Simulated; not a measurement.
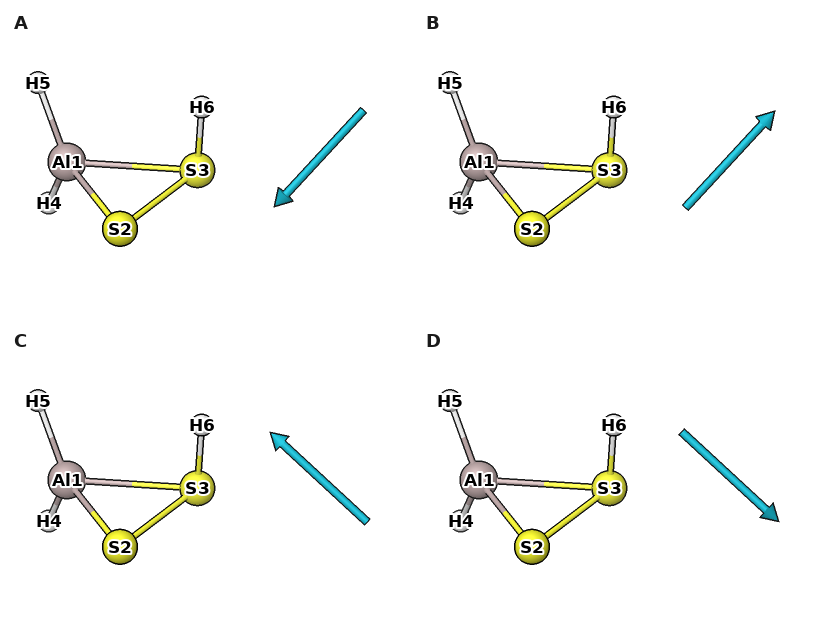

The same molecule four times, each with an arrow. The computed structure is the end point of a PBE0-D4/def2-TZVP optimisation. No frequency run is at hand to confirm it as a minimum. Level of theory: RKS PBE0-D4/def2-TZVP.

Question: Which arrow points along the dipole moment, from the negative to the positive end?

Answer: B. The dipole moment is 1.46 D; it points from the side of H4 to the side of H6 (the outermost atoms at the two ends).

Run time: the PBE0-D4/def2-TZVP relaxation behind this (6 atoms in its input) took 16 s (wall time) on 2 threads of Arm Neoverse V2. The host was shared with other jobs. The program was a development build.
